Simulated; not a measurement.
# GaP/AlP: band offsets and transmission through a thin layer

Is the second crystal in GaP/AlP a barrier for electrons, for holes, or both? The lead is GaP zinc blende(001) and the layer set into it AlP zinc blende(001), on a common net of side 3.896 Å (+0.0 % and +0.0 % against typed lattice constants near PBE's). Layer spacings come from each crystal relaxed along the normal on that net, and the joins take bond lengths estimated from both crystals. The first steps treat the bulk crystals alone.

Main program and level: unnamed code; PBE DFT, plane waves, PAW files, in the first sound run; inputs show where later runs differ.

**1. Starting point**

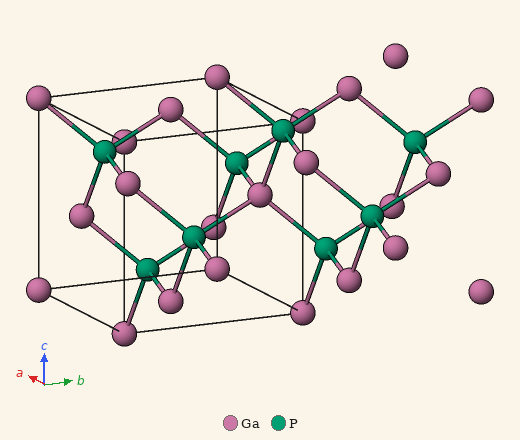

The cell as given, from a free direction (gallium pink, phosphorus teal). 1×2×1 cells are drawn. This picture shows the conventional cell, with its axes. Bonds to atoms that aren't drawn are left out. Some periodic images of atoms are drawn too.

**2. Relaxing along the normal, crystal GaP zinc blende(001)**

The crystal is held to the common net and relaxed along the normal.

Input file input.yaml:

```yaml
crystal:
  lattice:
    - [3.8961583643, 0.0, 0.0]
    - [0.0, 3.8961583643, 0.0]
    - [0.0, 0.0, 5.51]
  atoms:
    - { symbol: Ga, position: [0.0, 0.0, 0.0] }
    - { symbol: P, position: [0.5, 0.0, 0.25] }
    - { symbol: Ga, position: [0.5, 0.5, 0.5] }
    - { symbol: P, position: [0.0, 0.5, 0.75] }
kpoints:
  mp_grid: { grid: [6, 6, 4] }
scf:
  occupations: { method: fixed }
  max_iter: 120
hamiltonian:
  xc: pbe
output: {}
relax:
  f_tol: 0.01
  max_steps: 40
  cell: { fix: [a, b, angles] }
```

Started as:

```
$ dft run input.yaml --threads 8 --pin off --max-ram 20480MiB --backend cpu --events-out ev --progress --plain --runs-dir out
```

Numbers of over 12 decimals in the logs are rounded to 6 here.

The program printed:

```text
Engine: dft, aarch64-unknown-linux-gnu
Pseudopotentials: kind: paw
Pseudopotential: Ga, paw, valence charge 13, recommended cutoff 420 eV (normal), Ga.paw
Pseudopotential: P, paw, valence charge 5, recommended cutoff 420 eV (normal), P.paw
Functional definition: PBE
  parameter kappa = 0.804
  parameter beta = 0.066725
  exchange = pbe_x(kappa = kappa, mu = beta*pi^2/3)
  correlation = pbe_c(beta = beta)
Crystal: 4 atoms, lattice volume = 83.642 Å³
Basis set: ecut = 420 eV, 1659 PW (Γ), exchange–correlation on 54×54×80 points (8 copies of the dense FFT grid, shifted against one another)
Bands: 22, of which v1, the nominal top of the filled ones, is band 18 counted from 1 (17 counted from 0)
Symmetry: 16 space group operations
Space group: F-43m (ITA 216), of the structure as read, at distance tolerance 4.4e-5 Å
k-points: 30 of 144 (time reversal used)
Non-local potential: Ga, projectors of the file, l = 0: 2, l = 1: 2, l = 2: 3, l = 3: 1
Non-local potential: P, projectors of the file, l = 0: 2, l = 1: 2, l = 2: 2
PAW form: soft (Blöchl's): semilocal exchange-correlation on the pseudo side does not see the compensation charge
PAW one-centre angular grid: Ga, 590 points (default); XC on 64 Gauss nodes
PAW one-centre angular grid: P, 110 points (default); XC on 64 Gauss nodes
Initial density: superposition of atomic densities (neutral atoms: chi_scale 0, normalization atom), corrected by the library's trained network
Initial wavefunctions: pseudopotential atomic-orbital guess
Functional: x = pbe(κ = 0.804, μ = 0.219515), c = pbe(β = 0.066725)
SCF iter   1: F=—  HF=-9079.111113 eV  |F-HF|=—  |Δ(HF+E_count)|=         —  Δρ=1.43e-3  dr2=2.67e-3  ethr=1.77e-3  ⟨swp⟩=5.1  Hψ=2766  notcnv=0  defer=51
preconditioner: auto → Resta (q_TF=auto, 2.371 Å⁻¹)  ε∞=4.1  [insulator: Δε(μ)=1.558 eV  Ē_g=13.810 eV  n_scr=20 (ndim 8)  ℏωp=24.4 eV  f_vac=0.018  ε∞_Penn≈4.1]
SCF iter   2: F=—  HF=-9079.108309 eV  |F-HF|=—  |Δ(HF+E_count)|=   2.80e-3  Δρ=1.00e-3  dr2=8.44e-4  ethr=7.42e-6  ⟨swp⟩=2.8  Hψ=1552  notcnv=0  defer=60
SCF iter   3: F=—  HF=-9079.108226 eV  |F-HF|=—  |Δ(HF+E_count)|=   8.29e-5  Δρ=4.11e-4  dr2=2.48e-4  ethr=2.34e-6  ⟨swp⟩=2.0  Hψ=1268  notcnv=0  defer=60
SCF iter   4: F=—  HF=-9079.108324 eV  |F-HF|=—  |Δ(HF+E_count)|=   9.81e-5  Δρ=1.96e-4  dr2=2.85e-5  ethr=6.88e-7  ⟨swp⟩=2.0  Hψ=949  notcnv=0  defer=57
SCF iter   5: F=—  HF=-9079.108342 eV  |F-HF|=—  |Δ(HF+E_count)|=   1.77e-5  Δρ=4.48e-5  dr2=2.33e-6  ethr=7.93e-8  ⟨swp⟩=2.0  Hψ=1197  notcnv=0  defer=44
SCF iter   6: F=—  HF=-9079.108347 eV  |F-HF|=—  |Δ(HF+E_count)|=   4.59e-6  Δρ=1.52e-5  dr2=1.01e-7  ethr=6.48e-9  ⟨swp⟩=2.0  Hψ=1200  notcnv=0  defer=52
SCF iter   7: F=-9079.108347 eV  HF=-9079.108347 eV  |F-HF|=7.26e-10  |Δ(HF+E_count)|=   1.33e-7  Δρ=1.05e-6  dr2=9.77e-10  ethr=2.78e-10  ⟨swp⟩=4.8  Hψ=2420  notcnv=0
SCF 1 converged in 7 iterations: F = -9079.108347 eV  dr2 = 9.77e-10
  greatest PAW one-centre occupation: 0.994 electrons in one spin orbital (limit 2), on the Ga atom at site 2 (counted from 0), in its partial waves of l = 2
relax step   1: F+E_penalty+E_count = -9079.10834668 eV  Δ(F+E_penalty+E_count) = +0.000e0 eV  max|allowed force component| = 1.960e-16 eV/Å  Δτ_max = 0.0000 Å  P = -0.160 GPa  Ω = 83.642 Å³  fix = [a, b, alpha, beta, gamma]  reactions: a -0.112, b -0.112 GPa  (7 SCF iters, dr2 threshold 1.00e-7 eV, accepted)
Crystal: 4 atoms, lattice volume = 83.498 Å³
Initial density: handed on by an earlier stage of this run
Initial wavefunctions: those handed on with the density
iter 1 solved again at ethr=3.38e-8 eV; its pass at ethr=3.10e-3 eV (dr2=1.22e-5 eV) is discarded
SCF iter   1: F=—  HF=-9079.108520 eV  |F-HF|=—  |Δ(HF+E_count)|=         —  Δρ=1.11e-4  dr2=1.18e-5  ethr=3.38e-8  ⟨swp⟩=3.0  Hψ=3154  notcnv=0  defer=26
automatic band count: iteration 1 solves 21 bands in place of 22: the levels show a gap, and the empty bands left out lie too high to hold charge; the band table lists the bands solved (type scf.n_extra_bands for more)
preconditioner: auto → Resta (q_TF=auto, 2.371 Å⁻¹)  ε∞=4.3  [insulator: Δε(μ)=1.570 eV  Ē_g=13.516 eV  n_scr=20 (ndim 8)  ℏωp=24.4 eV  f_vac=0.011  ε∞_Penn≈4.3]
SCF iter   2: F=—  HF=-9079.108513 eV  |F-HF|=—  |Δ(HF+E_count)|=   7.08e-6  Δρ=6.37e-5  dr2=3.74e-6  ethr=3.28e-8  ⟨swp⟩=1.5  Hψ=699  notcnv=0  defer=26
SCF iter   3: F=—  HF=-9079.108513 eV  |F-HF|=—  |Δ(HF+E_count)|=   1.40e-7  Δρ=1.63e-5  dr2=2.30e-7  ethr=1.04e-8  ⟨swp⟩=2.8  Hψ=1173  notcnv=0  defer=26
SCF iter   4: F=-9079.108513 eV  HF=-9079.108513 eV  |F-HF|=1.92e-8  |Δ(HF+E_count)|=   8.01e-9  Δρ=7.55e-6  dr2=4.87e-8  ethr=4.50e-10  ⟨swp⟩=5.0  Hψ=2498  notcnv=0
SCF 2 converged in 4 iterations: F = -9079.108513 eV  dr2 = 4.87e-8
relax step   2: F+E_penalty+E_count = -9079.10851308 eV  Δ(F+E_penalty+E_count) = -1.664e-4 eV  max|allowed force component| = 8.500e-17 eV/Å  Δτ_max = 0.0000 Å  P = -0.027 GPa  Ω = 83.498 Å³  energy of the carried Pulay correction = +3.439e-5 eV  fix = [a, b, alpha, beta, gamma]  reactions: a -0.022, b -0.022 GPa  (4 SCF iters, dr2 threshold 1.62e-7 eV, accepted)
Initial wavefunctions: pseudopotential atomic-orbital guess (no wavefunctions were taken with the density)
iter 1 solved again at ethr=5.57e-7 eV; its pass at ethr=3.10e-3 eV (dr2=2.00e-4 eV) is discarded
SCF iter   1: F=—  HF=-9079.108480 eV  |F-HF|=—  |Δ(HF+E_count)|=         —  Δρ=6.24e-6  dr2=3.61e-8  ethr=5.57e-7  ⟨swp⟩=3.1  Hψ=4377  notcnv=0  defer=60
eigensolver tolerance schedule: the retry pair's looser diagonalisation over-reported the residual by 5550.86 of it (diagonalisation noise at 349.59 of the residual, at the tolerance the schedule requests for it); recorded, not acted on — ethr = c·dr2/N_el stays at c = 1.0e-1
preconditioner: auto → Resta (q_TF=auto, 2.371 Å⁻¹)  ε∞=4.1  [insulator: Δε(μ)=1.569 eV  Ē_g=13.811 eV  n_scr=20 (ndim 8)  ℏωp=24.4 eV  f_vac=0.011  ε∞_Penn≈4.1]
SCF iter   2: F=—  HF=-9079.108473 eV  |F-HF|=—  |Δ(HF+E_count)|=   6.85e-6  Δρ=3.89e-6  dr2=1.44e-8  ethr=1.00e-10  ⟨swp⟩=3.3  Hψ=1724  notcnv=0  defer=51
SCF iter   3: F=—  HF=-9079.108473 eV  |F-HF|=—  |Δ(HF+E_count)|=   1.55e-8  Δρ=2.23e-6  dr2=5.57e-9  ethr=3.99e-11  ⟨swp⟩=1.9  Hψ=758  notcnv=0  defer=51
SCF iter   4: F=—  HF=-9079.108473 eV  |F-HF|=—  |Δ(HF+E_count)|=   9.76e-9  Δρ=2.65e-7  dr2=3.05e-11  ethr=1.00e-12  ⟨swp⟩=4.4  Hψ=3107  notcnv=0
SCF iter   5: F=-9079.108473 eV  HF=-9079.108473 eV  |F-HF|=1.46e-11  |Δ(HF+E_count)|=  8.37e-11  Δρ=1.20e-7  dr2=8.62e-12  ethr=1.00e-12  ⟨swp⟩=5.0  Hψ=2520  notcnv=0
SCF 3 converged in 5 iterations: F = -9079.108473 eV  dr2 = 8.62e-12
relax step   3: F+E_penalty+E_count = -9079.10847268 eV  Δ(F+E_penalty+E_count) = +4.041e-5 eV  max|allowed force component| = 7.806e-17 eV/Å  Δτ_max = 0.0000 Å  P = -0.028 GPa  Ω = 83.498 Å³  fix = [a, b, alpha, beta, gamma]  reactions: a -0.022, b -0.022 GPa  stress off target by 3.88e-2 GPa on what of the cell is left free  SCF on the basis re-selected at this cell (its energy is not comparable with the rows above)  (5 SCF iters)
basis re-selected at this cell: Δ(F+E_penalty+E_count) = +4.041e-5 eV, ΔP = -0.000 GPa vs the last step (what re-selecting the basis moved, of the pressure what is left beyond the Pulay correction that the steps carried, after the strain that the cell walked since its last selection, with what the two solves' SCF thresholds leave and, on support functions, any second-order correction that the steps lacked; it is no m [...]
SCF converged after 5 iterations
Free energy (F): -9079.108473 eV
Harris-Foulkes:  -9079.108473 eV  (|F-HF|=1.46e-11)
Internal energy: -9079.108473 eV  (E = F + TS)
E sigma→0 (E₀):  -9079.108473 eV
Fermi energy:    6.708826 eV
--- Per-component energies (eV) ---
  E_band       = -127.680339
  E_kinetic    = 370.746473
  E_local      = -4442.169697  (includes V_loc(G=0)·N_el)
  E_nonlocal   = 917.670436
  E_hartree    = 2050.820321
  E_xc         = -260.595882
  E_vxc        = -236.785849  (∫ρ·V_xc dr)
  E_paw        = -5117.144049  (= ΣΔE_a)
  E_vpaw       = -838.781923  (= ΣTr[D̂ρ^β])
  E_aug_tail   = -0.000186  (compensation charges beyond the density's cutoff)
  E_ewald      = -2598.435888
  E_smearing   = -0.000000  (= −TS)
  E_closure    = 0.000000  (closes the sum)
  Σ components = -9079.108473   (vs F -9079.108473, Δ=0.00e0)
--- Forces (eV/Å), atoms counted from 1 ---
  atom   1  Ga     0.00000000    -0.00000000     0.00000000
  atom   2  P     -0.00000000     0.00000000     0.00000000
  atom   3  Ga     0.00000000    -0.00000000    -0.00000000
  atom   4  P     -0.00000000     0.00000000    -0.00000000
  max |Σ_I F_I| component: 2.08e-17 eV/Å
--- Stress (GPa, compression-positive) ---
       -0.022068       0.000000      -0.000000
        0.000000      -0.022068       0.000000
       -0.000000       0.000000      -0.038786
  P = ⅓ Tr σ = -0.0276 GPa (-0.276 kbar)
--- Relaxed structure (2 steps of the walk, 2 accepted, 1 SCFs on fresh bases) ---
  F+E_penalty+E_count = -9079.10847268 eV   max|allowed force component| = 7.806e-17 eV/Å   (the final SCF, on the basis selected at the relaxed cell)
  cell:  # Å, volume = 83.4978 Å³
    - [3.8961583643, 0, 0]
    - [0, 3.8961583643, 0]
    - [0, 0, 5.500498]
  atoms:
    - { symbol: Ga, position: [0, 0, 0] }
    - { symbol: P, position: [0.5, 0, 0.250000] }
    - { symbol: Ga, position: [0.5, 0.5, 0.500000] }
    - { symbol: P, position: [0, 0.5, 0.75] }
```

It took 1.7 s on 8 threads of Arm Neoverse V2, shared host; peak memory 0.39 GiB; 11 s of CPU time.

Relaxation path:

```
step  energy less that of the first step (eV)  largest force component (eV/Å)  pressure (GPa)  volume (Å³)
   1                                   0.0000                          0.0000           -0.16        83.64
   2                                  -0.0002                          0.0000           -0.03        83.50
  3*                                  -0.0001                          0.0000           -0.03        83.50
```

Relaxation steps marked * repeat the geometry before them on a plane-wave basis chosen anew for their cell, so energy and pressure can jump there.

The run keeps the 16 symmetry operations that it works with, so distortions that break them were not tested.

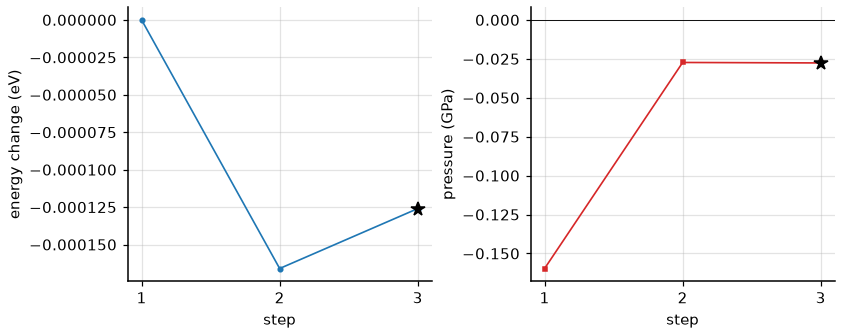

Energy and pressure along the relaxation. Stars mark steps on a basis chosen anew.

```
     cell as run  before  after  change
           a (Å)   3.896  3.896  -0.0 %
           b (Å)   3.896  3.896  -0.0 %
           c (Å)   5.510  5.500  -0.2 %
volume (Å³/atom)   20.91  20.87  -0.2 %
```

The relaxed structure:

```xyz
4
Lattice="3.8962 0.0000 0.0000 0.0000 3.8962 0.0000 0.0000 0.0000 5.5005" Properties=species:S:1:pos:R:3 pbc="T T T"
Ga    0.0000    0.0000    0.0000
P     1.9481    0.0000    1.3751
Ga    1.9481    1.9481    2.7502
P     0.0000    1.9481    4.1254
```

This step gave:

```yaml
free_energy: -9079.1085 eV
fermi_energy: 6.709 eV
pressure: -0.02764 GPa
```

The cell shrank by 0.2 % in volume.

**3. The bulk crystal and its band edges, crystal GaP zinc blende(001)**

The band edges of this cell are searched, off the mesh as well.

Input file input.yaml:

```yaml
crystal:
  lattice:
    - [3.8961583643, 0.0, 0.0]
    - [0.0, 3.8961583643, 0.0]
    - [0.0, 0.0, 5.5004980447]
  atoms:
    - { symbol: Ga, position: [0.0, 0.0, 0.0] }
    - { symbol: P, position: [0.5, 0.0, 0.25] }
    - { symbol: Ga, position: [0.5, 0.5, 0.5] }
    - { symbol: P, position: [0.0, 0.5, 0.75] }
kpoints:
  mp_grid: { grid: [6, 6, 6] }
  band_path: { path: [VBM, CBM], npoints: 24 }
scf:
  occupations: { method: fixed }
  max_iter: 120
hamiltonian:
  xc: pbe
output:
  eigenvalues: true
checkpoint:
  write: GaP.run
  compress: false
  write_wavefunctions: false
```

The program printed:

```text
[...]
Crystal: 4 atoms, lattice volume = 83.498 Å³
Basis set: ecut = 420 eV, 1659 PW (Γ)
Bands: 22, of which v1, the nominal top of the filled ones, is band 18 counted from 1 (17 counted from 0)
Symmetry: 16 space group operations
[...]
k-points: 40 of 216 (time reversal used)
[...]
SCF iter   1: F=—  HF=-9079.111736 eV  |F-HF|=—  |Δ(HF+E_count)|=         —  Δρ=1.43e-3  dr2=2.68e-3  ethr=1.77e-3  ⟨swp⟩=5.1  Hψ=3691  notcnv=0  defer=65
[...]
SCF iter   7: F=-9079.108954 eV  HF=-9079.108954 eV  |F-HF|=7.31e-10  |Δ(HF+E_count)|=   1.29e-7  Δρ=1.07e-6  dr2=1.02e-9  ethr=2.78e-10  ⟨swp⟩=7.7  Hψ=3542  notcnv=0
SCF 1 converged in 7 iterations: F = -9079.108954 eV  dr2 = 1.02e-9
[...]
NSCF: frozen V_eff on 40 k-points
[...]
SCF converged after 7 iterations
Free energy (F): -9079.108954 eV
[...]
Internal energy: -9079.108954 eV  (E = F + TS)
E sigma→0 (E₀):  -9079.108954 eV
Fermi energy:    6.708791 eV
[...]
--- Band table (eV; the first three rows and the last of 40) ---
  k-point 0: bands = [... 14 lower, 4.1180, 6.7003, 6.7003, 6.7088, 8.2778, 8.4131, 8.5415, 10.5923]
  k-point 1: bands = [... 14 lower, 4.2312, 5.8094, 6.3912, 6.3912, 8.3359, 8.9192, 9.1105, 10.3001]
  k-point 2: bands = [... 14 lower, 4.5629, 4.5629, 5.7438, 5.7438, 8.4935, 9.4607, 9.6171, 10.3490]
  k-point 39: bands = [... 14 lower, 3.2723, 3.2723, 3.4285, 3.4285, 11.4069, 11.4069, 11.4426, 11.4426]
```

Run time: 3.4 s. Hardware: 8 threads; peak memory 0.39 GiB.

This step gave:

```yaml
free_energy: -9079.1090 eV
gap_on_the_k_mesh: 1.569 eV
gap_on_path: 1.569 eV, by band count; negative where bands overlap
edge_places_on_path: 0, 0 1/A along the path
```

Levels at VBM (eV): -6.61, -2.59, -2.59, -0.01, -0.01, 0.00, 1.57, 1.70, 1.83, 3.88.

The searched edges give 1.57 eV, as on the mesh.

**4. Relaxing along the normal, crystal AlP zinc blende(001)**

System of this step: AlP. The structure is cubic, space group F-43m (No. 216). The conventional cell has a = 5.510 Å, b = 5.510 Å, c = 5.510 Å, α = 90.00°, β = 90.00°, γ = 90.00°. Nearest to Al lie 4 P at 2.39 Å. Nearest to P lie 4 Al at 2.39 Å. Farther neighbours are not listed.

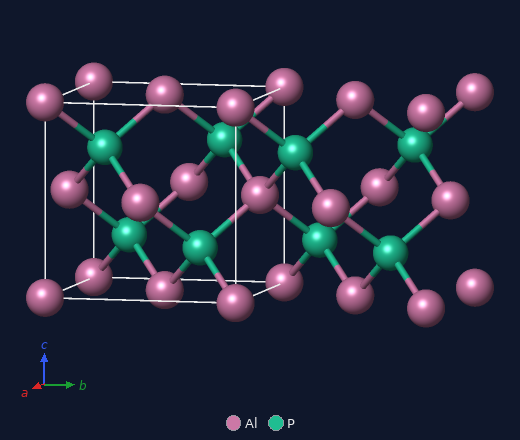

The cell of this step (aluminium pink, phosphorus teal). Bonds to atoms that aren't drawn are left out. 1×2×1 conventional cells are drawn. Some periodic images of atoms are drawn too.

The crystal is held to the common net and relaxed along the normal.

Input file input.yaml:

```yaml
crystal:
  lattice:
    - [3.8961583643, 0.0, 0.0]
    - [0.0, 3.8961583643, 0.0]
    - [0.0, 0.0, 5.51]
  atoms:
    - { symbol: Al, position: [0.0, 0.0, 0.0] }
    - { symbol: P, position: [0.5, 0.0, 0.25] }
    - { symbol: Al, position: [0.5, 0.5, 0.5] }
    - { symbol: P, position: [0.0, 0.5, 0.75] }
kpoints:
  mp_grid: { grid: [6, 6, 4] }
scf:
  occupations: { method: fixed }
  max_iter: 120
hamiltonian:
  xc: pbe
output: {}
relax:
  f_tol: 0.01
  max_steps: 40
  cell: { fix: [a, b, angles] }
```

The program printed:

```text
[...]
Crystal: 4 atoms, lattice volume = 83.642 Å³
Basis set: ecut = 420 eV, 1659 PW (Γ), exchange–correlation on 54×54×80 points (8 copies of the dense FFT grid, shifted against one another)
Bands: 12, of which v1, the nominal top of the filled ones, is band 8 counted from 1 (7 counted from 0)
Symmetry: 16 space group operations
[...]
k-points: 30 of 144 (time reversal used)
[...]
SCF iter   1: F=—  HF=-2588.883422 eV  |F-HF|=—  |Δ(HF+E_count)|=         —  Δρ=1.35e-3  dr2=2.67e-3  ethr=1.77e-3  ⟨swp⟩=5.5  Hψ=2245  notcnv=0  defer=54
[...]
SCF iter   6: F=-2588.882769 eV  HF=-2588.882769 eV  |F-HF|=3.64e-12  |Δ(HF+E_count)|=   2.29e-9  Δρ=1.46e-7  dr2=1.88e-11  ethr=1.02e-11  ⟨swp⟩=1.9  Hψ=1228  notcnv=0
SCF 1 converged in 6 iterations: F = -2588.882769 eV  dr2 = 1.88e-11
[...]
relax step   1: F+E_penalty+E_count = -2588.88276931 eV  Δ(F+E_penalty+E_count) = +0.000e0 eV  max|allowed force component| = 1.362e-16 eV/Å  Δτ_max = 0.0000 Å  P = -0.093 GPa  Ω = 83.642 Å³  fix = [a, b, alpha, beta, gamma]  reactions: a -0.063, b -0.063 GPa  (6 SCF iters, dr2 threshold 1.00e-7 eV, accepted)
Crystal: 4 atoms, lattice volume = 83.554 Å³
[...]
SCF iter   4: F=-2588.882834 eV  HF=-2588.882834 eV  |F-HF|=1.45e-9  |Δ(HF+E_count)|=   9.30e-9  Δρ=2.04e-6  dr2=2.16e-9  ethr=3.73e-10  ⟨swp⟩=5.0  Hψ=1310  notcnv=0
SCF 2 converged in 4 iterations: F = -2588.882834 eV  dr2 = 2.16e-9
relax step   2: F+E_penalty+E_count = -2588.88283398 eV  Δ(F+E_penalty+E_count) = -6.467e-5 eV  max|allowed force component| = 1.362e-16 eV/Å  Δτ_max = 0.0000 Å  P = -0.007 GPa  Ω = 83.554 Å³  energy of the carried Pulay correction = +1.621e-5 eV  fix = [a, b, alpha, beta, gamma]  reactions: a +0.001, b +0.001 GPa  (4 SCF iters, dr2 threshold 5.97e-8 eV, accepted)
[...]
SCF iter   4: F=-2588.882820 eV  HF=-2588.882820 eV  |F-HF|=5.00e-12  |Δ(HF+E_count)|=  2.15e-10  Δρ=8.14e-8  dr2=4.73e-12  ethr=1.00e-12  ⟨swp⟩=5.0  Hψ=1337  notcnv=0
SCF 3 converged in 4 iterations: F = -2588.882820 eV  dr2 = 4.73e-12
relax step   3: F+E_penalty+E_count = -2588.88281995 eV  Δ(F+E_penalty+E_count) = +1.402e-5 eV  max|allowed force component| = 1.457e-16 eV/Å  Δτ_max = 0.0000 Å  P = -0.007 GPa  Ω = 83.554 Å³  fix = [a, b, alpha, beta, gamma]  reactions: a +0.001, b +0.001 GPa  stress off target by 2.34e-2 GPa on what of the cell is left free  SCF on the basis re-selected at this cell (its energy is not comparable with the rows above)  (4 SCF iters)
[...]
SCF converged after 4 iterations
Free energy (F): -2588.882820 eV
[...]
Internal energy: -2588.882820 eV  (E = F + TS)
E sigma→0 (E₀):  -2588.882820 eV
Fermi energy:    4.798716 eV
[...]
--- Stress (GPa, compression-positive) ---
        0.001033       0.000000       0.000000
        0.000000       0.001033       0.000000
        0.000000       0.000000      -0.023422
  P = ⅓ Tr σ = -0.0071 GPa (-0.071 kbar)
--- Relaxed structure (2 steps of the walk, 2 accepted, 1 SCFs on fresh bases) ---
[...]
cell:  # Å, volume = 83.5545 Å³
    - [3.8961583643, 0.0, 0]
    - [0.0, 3.8961583643, 0]
    - [0, 0, 5.504231]
  atoms:
    - { symbol: Al, position: [0, 0, 0] }
    - { symbol: P, position: [0.5, 0, 0.25] }
    - { symbol: Al, position: [0.5, 0.5, 0.5] }
    - { symbol: P, position: [0, 0.5, 0.750000] }
```

Elapsed: 1.1 s, on 8 threads; peak memory 0.41 GiB; 6.7 s of CPU time.

Relaxation path:

```
step  energy less that of the first step (eV)  largest force component (eV/Å)  pressure (GPa)  volume (Å³)
   1                                   0.0000                          0.0000           -0.09        83.64
   2                                  -0.0001                          0.0000           -0.01        83.55
  3*                                  -0.0001                          0.0000           -0.01        83.55
```

Relaxation steps marked * repeat the geometry before them on a plane-wave basis chosen anew for their cell, so energy and pressure can jump there.

Forces are held to the 16 operations that the run works with; a distortion that breaks them can't arise in this run.

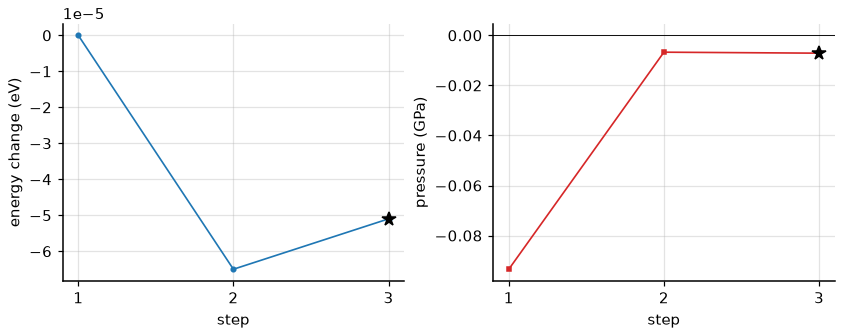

Energy and pressure along the relaxation. Stars mark steps on a basis chosen anew.

```
     cell as run  before  after  change
           a (Å)   3.896  3.896  -0.0 %
           b (Å)   3.896  3.896  -0.0 %
           c (Å)   5.510  5.504  -0.1 %
volume (Å³/atom)   20.91  20.89  -0.1 %
```

The relaxed structure:

```xyz
4
Lattice="3.8962 0.0000 0.0000 0.0000 3.8962 0.0000 0.0000 0.0000 5.5042" Properties=species:S:1:pos:R:3 pbc="T T T"
Al    0.0000    0.0000    0.0000
P     1.9481    0.0000    1.3761
Al    1.9481    1.9481    2.7521
P     0.0000    1.9481    4.1282
```

Numbers from this step:

```yaml
free_energy: -2588.8828 eV
fermi_energy: 4.799 eV
pressure: -0.007119 GPa
```

(Part 1 of 6 ends here.)

[Logs are printed without paths, hosts, clocks, repeated set-up lines and the standing remarks that a program may print on its own settings, such as how far it seeks lower states.]

[Hosts, paths, dates, database ids (printed as entryN), source tags and the programs' standing remarks are cut or masked in the printed files.]
